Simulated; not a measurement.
# PtSe2 monolayer (1T): energy less the reference against strain, fitted and tested on a withheld row

System: PtSe2 monolayer (1T), 1 Pt and 2 Se in the cell. From the study “PtSe2 monolayer (1T): modes against uniaxial strain along a, the zigzag direction, with the width clamped”.

Method: DFT PBE, scalar-relativistic, plane waves, PAW; PAW set soft_1. Settings shared by all rows: cutoff 420 eV. The width is clamped, so the contraction across the strain that a free sheet shows is left out. Spin-orbit coupling is left out, which can matter for the heavy elements here. The starting cell was built on a prototype and not taken from a measurement. Only the zone centre was solved, so an instability at another wavevector cannot show here.

Energies are extrapolated to zero smearing, and E0 is that at rest; the cell is clamped and the atoms are relaxed.

Results; the value marked ? is withheld:

```
strain (%)  energy less the reference (meV/atom)
        -3                                  8.35
        -2                                  3.70
        -1                                  0.92
         0                                  0.00
         1                                  0.91
         2                                  3.61
         3                                  8.07
         4                                 14.25
         5                                     ?
```

**Question.** Choose a law, fit it, and give the withheld energy less the reference (strain = 5 %).

**Law.** Counted from rest, the energy starts with the square of the strain, and a cubic term holds the first anharmonic part. In symbols, E = c2 x² + c3 x³, x in %, with energy less the reference in meV/atom.

**Fit.** Least squares on 7 rows gives c2 = 0.91223 and c3 = -0.0053515.

```
strain (%)  computed     fit  computed − fit
        -3      8.35   8.355          -0.005
        -2      3.70   3.692           0.008
        -1      0.92   0.918           0.002
         1      0.91   0.907           0.003
         2      3.61   3.606           0.004
         3      8.07   8.066           0.004
         4     14.25  14.253          -0.003
```

The cubic term is negative, so stretching costs less than compression of the same size.

**Prediction.** At strain = 5 % the law predicts 22.137 meV/atom. The computed value is 22.11 meV/atom, 0.027 below the prediction. The row lies beyond the fitted rows, so this is an extrapolation. The miss is 5.8 times the rms residual of the fit, 0.005.

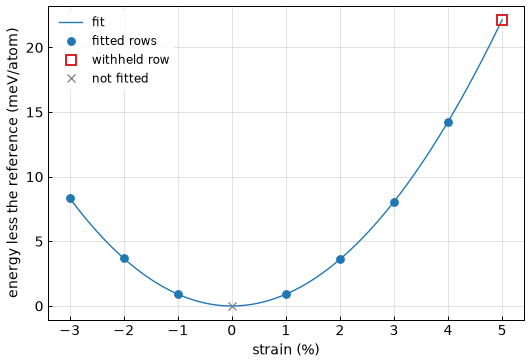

The rows, the fitted law and the withheld row.

Measured cost of this study's runs, whether or not they are used above (PBE, PtSe2, 3 atoms, cutoff 420 eV), all on 4 threads of Arm Neoverse V2, shared host:

| run | k-mesh | runs | wall time |
| --- | --- | --- | --- |
| cell relaxation | 6×6×1 | 1 | 7.7 s |
| cell relaxation | 9×9×1 | 2 | 9.1 to 11 s each |
| DFPT phonons | 9×9×1 | 9 | 53 to 78 s each |
| relaxation of atoms | 9×9×1 | 8 | 15 to 18 s each |

[Logs are printed without paths, hosts, clocks, repeated set-up lines and the standing remarks that a program may print on its own settings, such as how far it seeks lower states.]

[Hosts, paths, dates, database ids (printed as entryN), source tags and the programs' standing remarks are cut or masked in the printed files.]
